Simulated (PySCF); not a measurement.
CaI (doublet)

```xyz
2

Ca    0.0000    0.0000   -2.1469
I     0.0000    0.0000    0.6761
```

Computed with PBE0/x2c-SVPall, spin-free X2C-1e, Gaussian nucleus, at a bond length of 2.823 Å in PySCF.

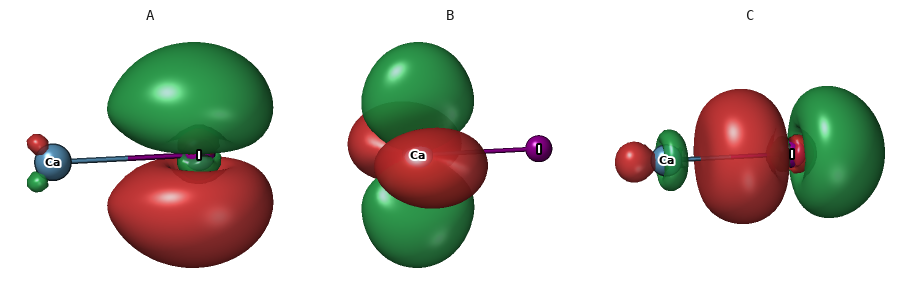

Figure 1. Three frontier β-spin orbitals, each drawn at the value that holds 80 % of its norm (green and red are the two phases), in no order; of a degenerate pair one member is drawn.

### Label each orbital by symmetry, say whether it is occupied, and order them by energy.

Orbital C: σ, occupied in this spin, −7.54 eV; mainly on I (85 %).
Orbital A: π, occupied in this spin, −6.78 eV; mainly on I (95 %).
Orbital B: δ, empty in this spin, −0.38 eV; almost wholly on Ca.

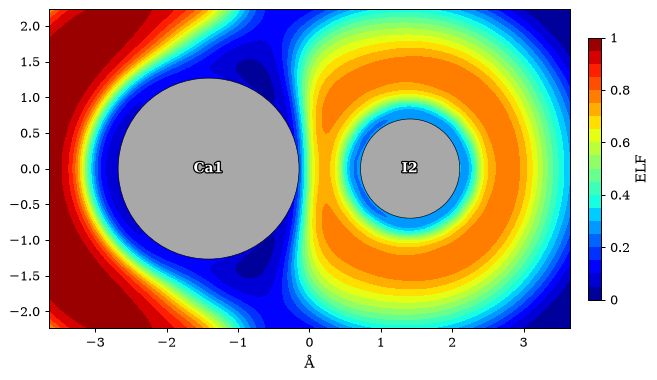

Figure 2. Electron localisation function on a plane that holds the molecular axis. Grey discs cover the atomic cores.

### What does the map show?

The section cuts through Ca and I sites. Ca–I (2.82 Å): the ELF peaks at about 0.70 in the valence shell of I, 1.2 Å from its nucleus, and falls to about 0.10 next to Ca: a largely ionic contact.

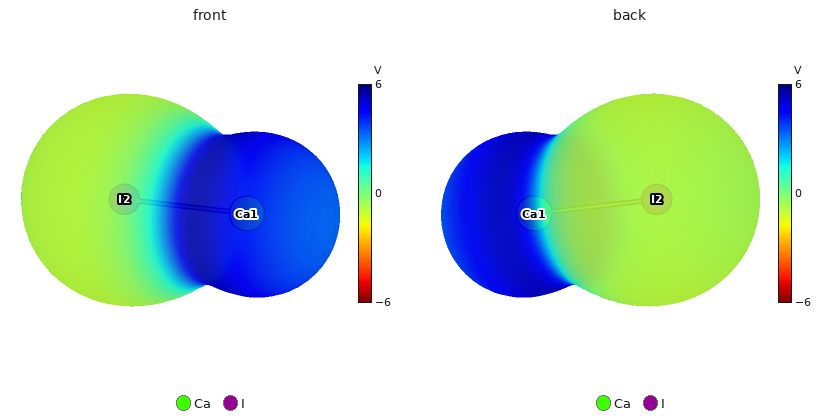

Figure 3. The electrostatic potential painted on the density surface at 0.004 e/bohr³, seen from the front and from behind; the colour scale runs from red (negative) to blue (positive).

### Which sites attract a positive test charge, and which a negative one?

A positive charge is drawn to the negative regions and a negative charge to the positive ones. The most negative region (about −0.9 V) lies over I2, the most positive (about +5.3 V) over Ca1.
